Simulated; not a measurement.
CH₉BOSi₂ (SMILES C[SiH]([SiH3])BO)

The calculation's input:

```
crystal:
  periodic: [false, false, false]
  atoms:
    - {symbol: C, position_ang: [-0.738374, -0.673494, 1.652335]}
    - {symbol: Si, position_ang: [-0.204759, -0.621285, -0.151603]}
    - {symbol: Si, position_ang: [2.107384, -0.251652, -0.309255]}
    - {symbol: B, position_ang: [-1.108867, 0.828037, -1.232066]}
    - {symbol: O, position_ang: [-1.767473, 1.810905, -0.574461]}
    - {symbol: H, position_ang: [-0.191750, -1.437594, 2.208573]}
    - {symbol: H, position_ang: [-0.558306, 0.292859, 2.128418]}
    - {symbol: H, position_ang: [-1.806079, -0.891004, 1.729623]}
    - {symbol: H, position_ang: [-0.451631, -1.944296, -0.803496]}
    - {symbol: H, position_ang: [2.469943, 1.066945, 0.283845]}
    - {symbol: H, position_ang: [2.875209, -1.301544, 0.417988]}
    - {symbol: H, position_ang: [2.555423, -0.251119, -1.729632]}
    - {symbol: H, position_ang: [-1.049807, 0.865309, -2.436333]}
    - {symbol: H, position_ang: [-2.144014, 2.478933, -1.155035]}
basis:
  gaussian: {orbitals: def2-TZVPP}
hamiltonian: {xc: pbe0, dispersion: d4}
output: {orbitals: {seedname: orbitals}}
```

Command:

```sh
dft run in.yaml --threads 4 --pin off --events-out ev --progress --plain --max-ram 10444MiB
```

Geometry: PBE0-D4/def2-TZVP.

Method: RKS PBE0-D4/def2-TZVPP.

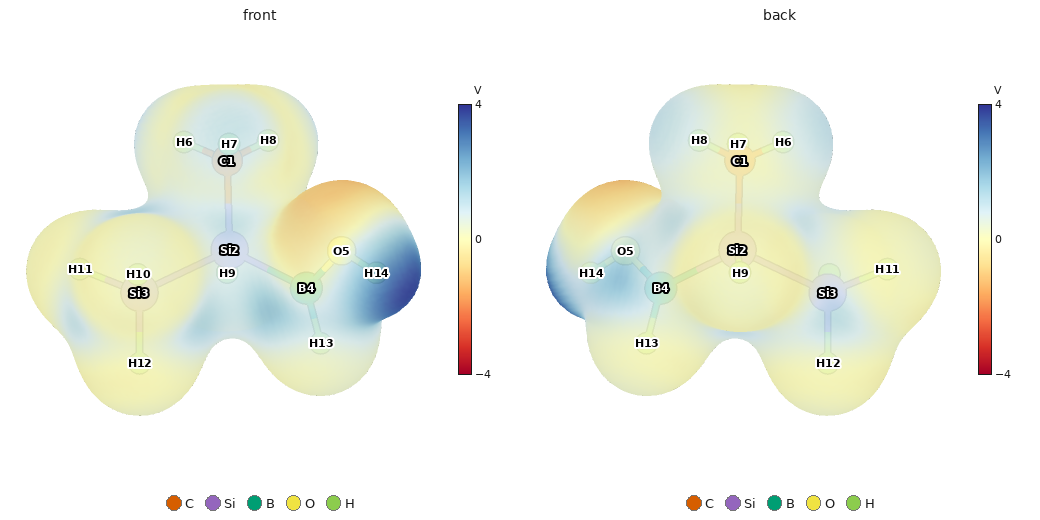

Figure 1. The molecular electrostatic potential painted on the density surface at 0.004 e/bohr³, seen from the front and from behind; the colour scale runs from red (negative) to blue (positive).

Which sites attract a positive test charge, and which a negative one?

Answer. A positive charge is drawn to the negative regions and a negative charge to the positive ones. The most negative region (about −1.1 V) lies over O5, the most positive (about +3.6 V) over H14. O5 is a likely acceptor of a hydrogen bond.

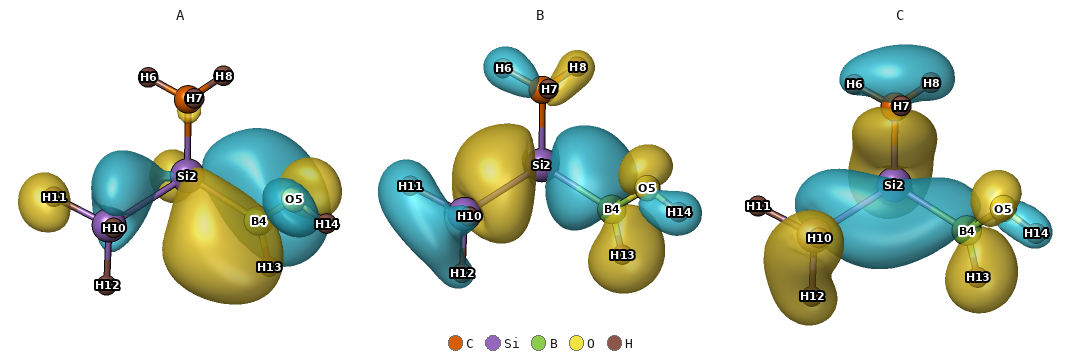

Figure 2. Three frontier orbitals at ±0.08 Å⁻³ᐟ² (yellow and cyan are the two phases), in no order.

Which picture is the HOMO−1, the HOMO and the LUMO?

Answer. C is the HOMO−1 (−8.09 eV). By Hirshfeld shares it lies mainly on Si2 (about 30 %), Si3 (about 20 %), C1 (about 15 %), B4 (about 10 %) and H9 (about 5 %). B is the HOMO (−7.38 eV). By Hirshfeld shares it lies mainly on Si2 (about 30 %), B4 (about 20 %), Si3 (about 20 %), H13 (about 5 %) and O5 (about 5 %). A is the LUMO (−1.13 eV). Its weight (Hirshfeld) is mainly on B4 (about 45 %), Si2 (about 15 %), O5 (about 10 %) and Si3 (about 10 %).

What is the HOMO–LUMO gap?

Answer. 6.25 eV between the orbital energies.

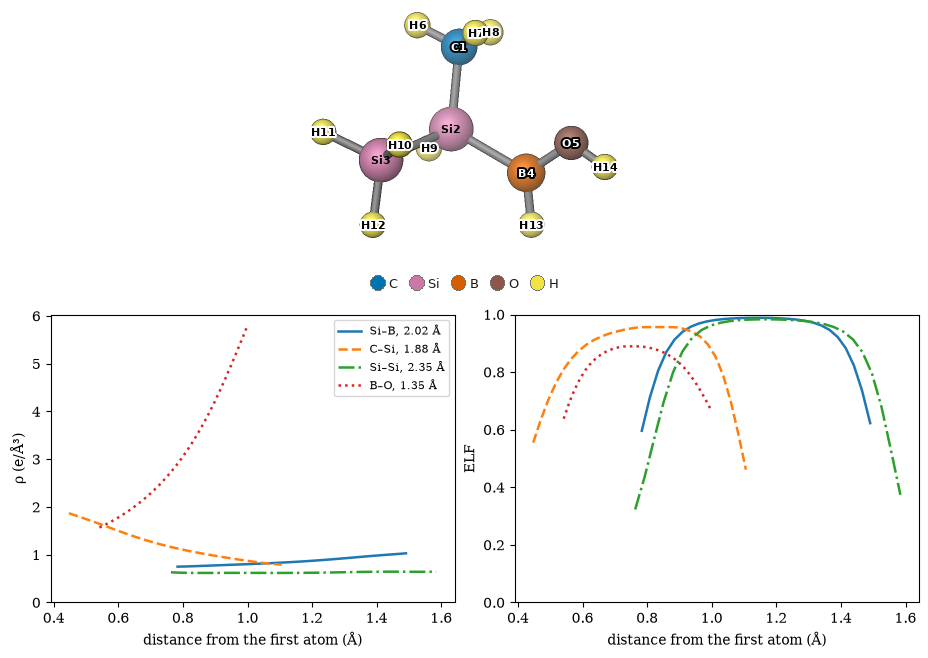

Figure 3. Total electron density and electron localisation function along straight lines between neighbouring atoms. The curves leave out the atomic cores. The structure is drawn too.

What can be read from the curves?

Answer. Si–B (2.02 Å): ρ at the midpoint is about 0.81 e/Å³; the ELF peaks at about 1 between the atoms; a shared electron pair.
C–Si (1.88 Å): ρ is about 0.93 e/Å³ halfway; the ELF peaks at about 0.95 between the atoms; a covalent bond.
Si–Si (2.35 Å): ρ at the midpoint is about 0.62 e/Å³; the ELF peaks at about 1 between the atoms (a shared electron pair).
B–O (1.35 Å): ρ is about 2.2 e/Å³ halfway; the ELF peaks at about 0.90 between the atoms (a polar covalent bond).

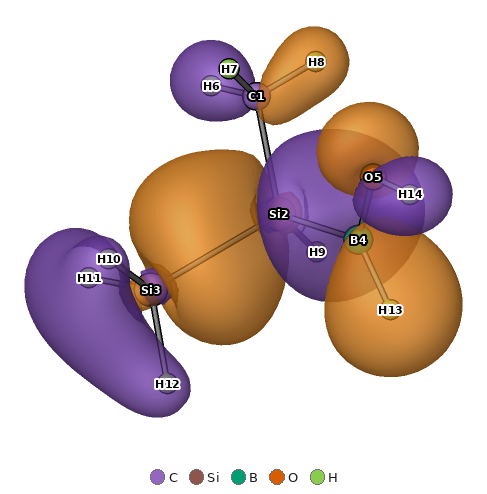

Figure 4. The HOMO at ±0.06 Å⁻³ᐟ² (orange and purple are the two phases), seen at a tilt.

Where does this orbital lie, and at what energy?

Answer. Its weight (Hirshfeld) is mainly on Si2 (about 30 %), B4 (about 20 %), Si3 (about 20 %), H13 (about 5 %) and O5 (about 5 %). Its energy is −7.38 eV.

The PBE0-D4/def2-TZVPP single point behind this (14 atoms in its input) took 2.2 s of wall time on 4 threads of Intel Xeon 6975P-C. The host was shared, and the program was a development build.
